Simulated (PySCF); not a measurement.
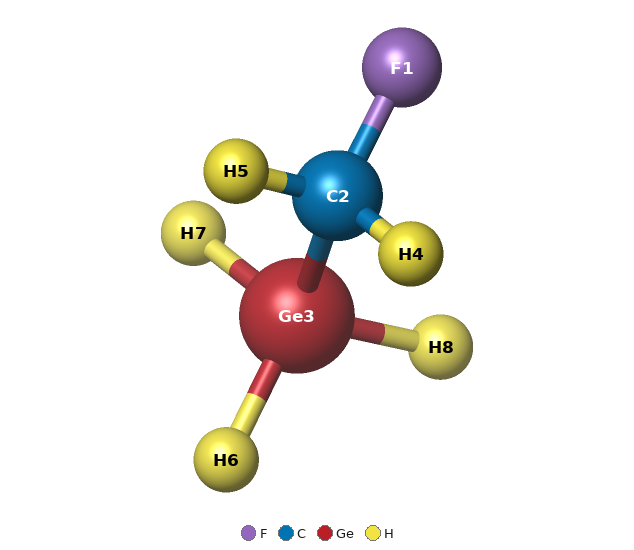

The computed structure is the end point of a PBE0-D3(BJ)/def2-SVP optimisation. No frequency run is at hand to confirm it as a minimum. Level of theory: delta-SCF UKS PBE0, pcX-2 on the ionised atom, pcseg-1 elsewhere, spin-free X2C (PySCF 2.14.0).

Give the core-electron binding energies (to vacuum) of F1 1s, C2 1s.

```tsv
atom	level	binding energy (eV)
F1	1s	691.6
C2	1s	292.2
```

The PySCF run behind this (8 atoms in its input) took 7.3 s (wall time) on one thread of Arm Neoverse V1, with a peak memory of 0.43 GiB. The host was shared with other jobs.
